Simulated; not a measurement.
# Amorphous As₂Se₃: pair distribution functions

Amorphous As₂Se₃ at 4.60 g/cm³. 105 atoms were held at 1600 K for 1.5 ps with the machine-learned potential MACE-MP-0b2 and cooled to 300 K within 9.9 ps, a quench that leaves the atoms little time to order. After that the atoms were relaxed with PBE in the fixed cell. At this density PBE finds a pressure of 1.6 GPa: the cell would rather grow. g(r) compares the number of pairs at each distance with that of a uniform spread of atoms; distances are smeared by 0.09 Å.

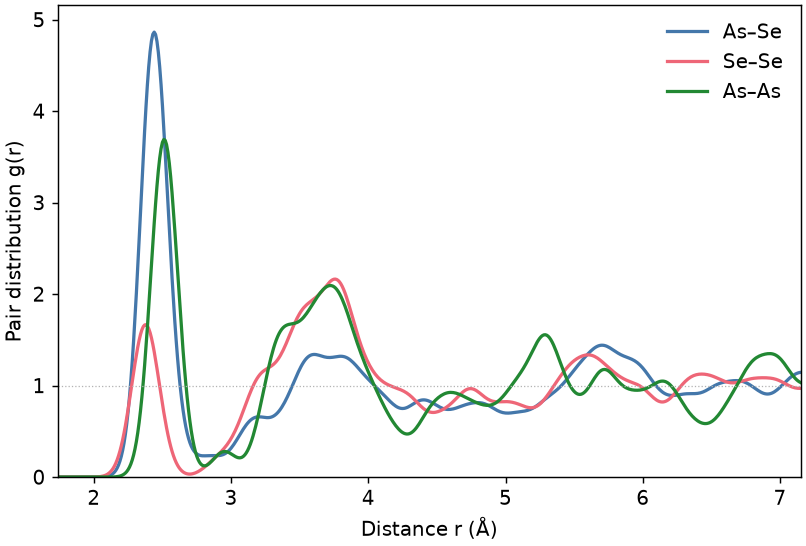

g(r) of As–Se peaks at 2.4 Å. Counted to 2.8 Å, an As atom has 2.0 Se neighbours on average, and 0.1 Å more makes that 2.1. Beyond 7.2 Å, half the width of the box, the cell's own copies would show.

Unless a measurement is named, the values are calculated.

Run time: 29 min on 4 threads of Arm Neoverse V2, shared host (relaxation of atoms, PBE, As2Se3, 105 atoms, k-mesh 1×1×1, cutoff 420 eV).
